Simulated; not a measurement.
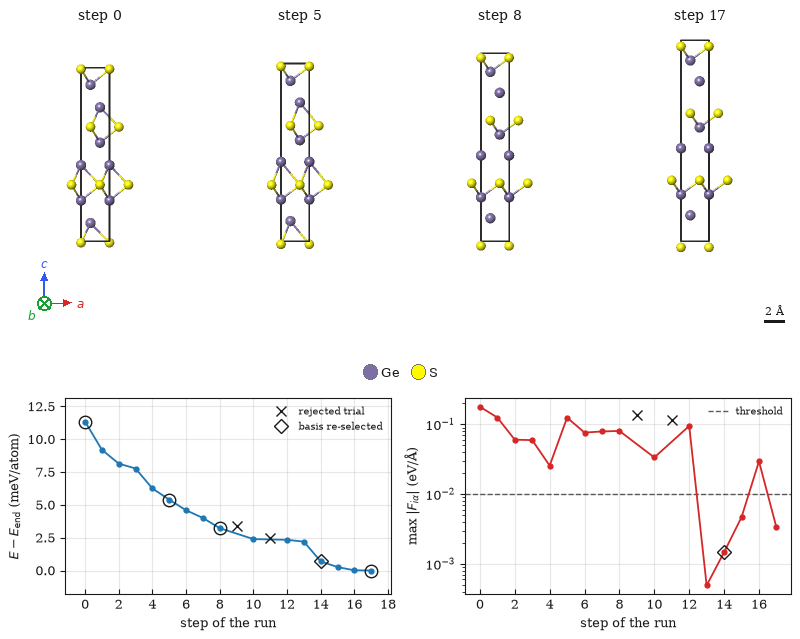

Frames of a relaxation of a crystal of Ge2S (built on the 3R molybdenite_160 type), marked on the history of the run. The picture is a ball-and-stick view of the conventional cell (3 times the calculation's cell), seen along the b axis. Lengths and directions refer to the drawn axes.

Case: 3R molybdenite type (R3m, No. 160).

The calculation used DFT PBE, scalar-relativistic, plane waves, PAW. (plane-wave cutoff 420 eV; k-point mesh 18 × 18 × 18; occupations gaussian; smearing width 0.1 eV; no spin polarisation; cell and atoms relaxed; force threshold 0.01 eV/Å; at most 80 steps)

Describe the path.

Answer. The run was cut off at its time limit before the program reported convergence, but its last step already meets the force threshold: the largest component is 0.0033 eV/Å against 0.01 eV/Å. The pressure is within 0.01 GPa of its target. After 14 accepted moves (17 points after the start) the energy has fallen by 11.3 meV per atom. Largest force component: 0.18 eV/Å at the start, 0.0033 eV/Å at the end. Pressure: 0.25 GPa at the start and 0.00 GPa at the end. The line search rejected the trial steps at points 9, 11 of the run, counted from 0. At 1 point the geometry stayed and the basis and grid were re-selected for the new cell (energy shift of 1.5 meV per atom at most each time). The atom that moves furthest relative to the cell is a Ge atom (0.50 Å along +c). Largest moves by element: Ge 0.50 Å, S 0.46 Å. The drawn cell changes as follows: a = b 3.376 → 3.314 Å (−1.8 %), c 17.818 → 20.634 Å (+15.8 %); the volume changes by +11.6 %. Some distances before and after: Ge–S 2.808 → 3.814 Å, Ge–S 2.527 → 2.395 Å. Bond angles that change, for instance: S–Ge–S 83.8° → 87.5°, Ge–S–Ge 83.8° → 87.5°. The space group stays R3m (No. 160). Energy changes below include the shifts from bases selected anew. From step 0 to 5: the S atom moves most (0.16 Å), volume +1.4 %, energy −5.9 meV per atom. From step 5 to 8: a Ge atom moves most (0.18 Å), volume +4.0 %, energy −2.2 meV per atom. From step 8 to 17: a Ge atom moves most (0.14 Å), volume +5.9 %, energy −3.2 meV per atom.

Run time: the PBE cell relaxation behind this (3 atoms in its input) was stopped at its time limit after 43 min of wall time on one thread of Arm Neoverse N1, with a peak memory of 0.97 GiB. The command was `dft run input.yaml --threads 1 --pin off --max-ram 2560MiB --backend cpu --events-out ev --progress --plain --runs-dir out`. The host was shared, and the program was a development build.
